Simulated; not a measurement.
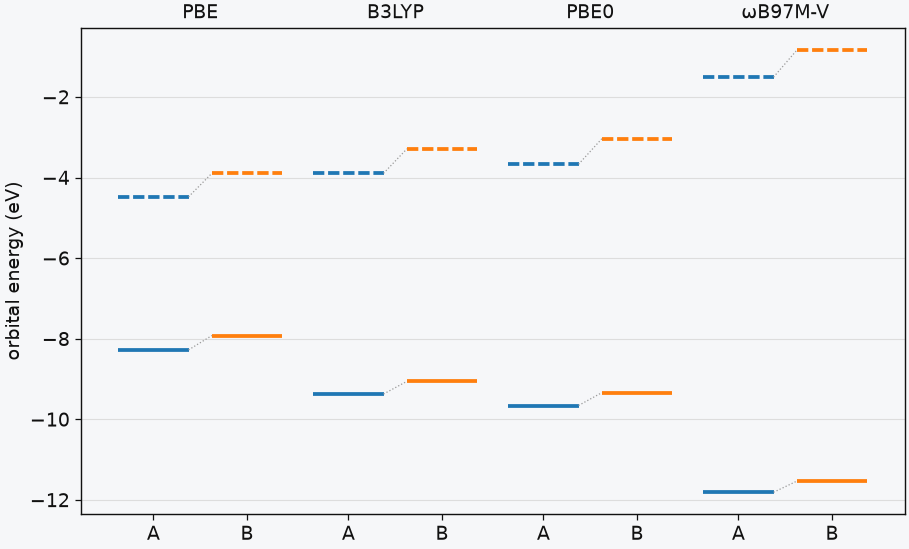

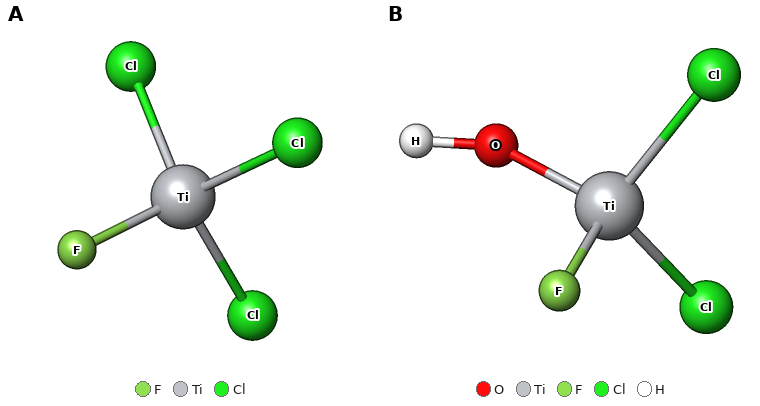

One change: A, TiCl₃F (SMILES [F][Ti]([Cl])([Cl])[Cl]), becomes B, TiHOCl₂F (SMILES [OH][Ti]([F])([Cl])[Cl]). Cl on Ti is replaced by OH. HOMO (solid) and LUMO (dashed) computed in def2-TZVPP at PBE0-D4/def2-TZVP geometries, both minima by their frequencies, gas phase.

Question: What does the change do to HOMO and LUMO?

Answer: PBE: the HOMO rises by 0.36 eV, the LUMO rises by 0.59 eV, and the separation goes from 3.80 to 4.03 eV. B3LYP: the HOMO rises by 0.32 eV, the LUMO rises by 0.61 eV, and the separation goes from 5.48 to 5.77 eV. PBE0: the HOMO rises by 0.32 eV, the LUMO rises by 0.64 eV, and the separation goes from 5.99 to 6.30 eV. ωB97M-V: the HOMO rises by 0.28 eV, the LUMO rises by 0.67 eV, and the separation goes from 10.30 to 10.70 eV.

Question: Do the functionals agree on the effect?

Answer: They agree on the direction for both levels; the HOMO shift lies between 0.28 and 0.36 eV and the LUMO shift between 0.59 and 0.67 eV, while the separations themselves differ by up to 6.7 eV between functionals.
